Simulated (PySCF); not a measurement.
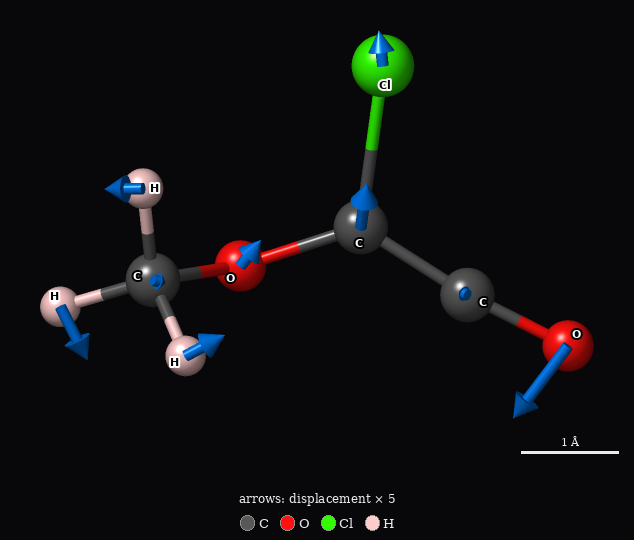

This is a relaxation of C$_{3}$H$_{3}$ClO$_{2}$. The starting structure is drawn; blue arrows show the displacements, magnified 5 times. The two geometries are superimposed by the best rigid fit.

A ball-and-stick model, seen at a tilt.

The start comes from GFN2-xTB.

Theory: PBE0-D3(BJ)/def2-SVP geometry optimisation, gas phase in PySCF. 

Q: What did the optimiser do to the structure, and how much energy did it gain?

A: An O atom moves most after the best rigid fit: 0.19 Å. Largest moves by element: O 0.19 Å, H 0.13 Å, C 0.12 Å, Cl 0.07 Å. Near-neighbour distances that change, for instance: C–Cl 1.782 → 1.743 Å, C–C 1.305 → 1.326 Å, C–H 1.094 → 1.103 Å, C–O 1.426 → 1.418 Å. Among the angles between lasting bonds that change: O–C–C 129.0° → 122.0°, Cl–C–C 112.1° → 117.9°, C–C–O 172.7° → 178.2°. Over 9 geometry steps the energy falls by 1.67 kcal/mol.

Cost: the PBE0-D3(BJ)/def2-SVP geometry optimisation behind this (9 atoms in its input) needed 33 s of wall time on one thread of Arm Neoverse V2, with a peak memory of 0.42 GiB. The host was shared, so the time is rough.
